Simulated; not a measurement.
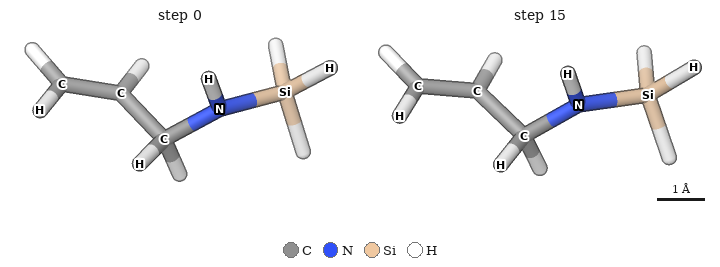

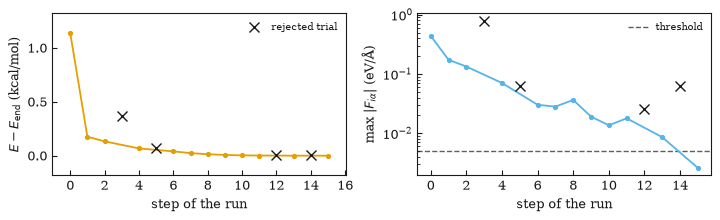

First and last geometry of a relaxation of C$_{3}$H$_{9}$NSi, with the history of the run. Style: stick. Shown from a free direction.

The start comes from GFN2-xTB.

Method: RKS PBE0-D4/def2-TZVP.

The input:
```yaml
crystal:
  periodic: [false, false, false]
  atoms:
    - {symbol: C, position_ang: [-2.485560, -0.276740, 0.335860]}
    - {symbol: C, position_ang: [-1.304220, -0.065060, -0.212650]}
    - {symbol: C, position_ang: [-0.076070, -0.879070, 0.068220]}
    - {symbol: N, position_ang: [1.011520, -0.076510, 0.587050]}
    - {symbol: Si, position_ang: [2.079730, 0.826330, -0.412910]}
    - {symbol: H, position_ang: [-2.653520, -1.094120, 1.018580]}
    - {symbol: H, position_ang: [-3.337630, 0.345610, 0.120300]}
    - {symbol: H, position_ang: [-1.146440, 0.764480, -0.889690]}
    - {symbol: H, position_ang: [0.272200, -1.341160, -0.860370]}
    - {symbol: H, position_ang: [-0.311580, -1.675850, 0.783290]}
    - {symbol: H, position_ang: [0.771100, 0.318490, 1.484650]}
    - {symbol: H, position_ang: [2.631840, -0.141150, -1.361750]}
    - {symbol: H, position_ang: [1.481740, 1.932720, -1.180790]}
    - {symbol: H, position_ang: [3.066900, 1.362020, 0.520220]}
basis:
  gaussian: {orbitals: def2-TZVP}
hamiltonian: {xc: pbe0, dispersion: d4}
relax: {f_tol: 0.005, max_steps: 150}
```

**Did the run converge, and what did it change?**

It converged. Over 11 accepted moves (15 points after the start) the energy falls by 1.14 kcal/mol. Largest force component: 0.44 eV/Å at the start, 0.0026 eV/Å at the end. The line search rejected the trial steps at points 3, 5, 12, 14 of the run, counted from 0. The largest moves after the best rigid fit, 0.25 Å, are those of H12 and H13. By element the largest moves are H 0.25 Å, N 0.11 Å, Si 0.11 Å, C 0.10 Å. Near-neighbour distances that change, for instance: Si5–H12 1.463 → 1.488 Å, Si5–H13 1.474 → 1.495 Å, C1–H6 1.078 → 1.086 Å, C1–H7 1.077 → 1.084 Å. Bond angles that change, for instance: N4–Si5–H14 103.9° → 107.4°, N4–Si5–H12 105.3° → 108.5°, H12–Si5–H14 113.7° → 111.0°. The run took of the order of 4 core-minutes on a shared host.
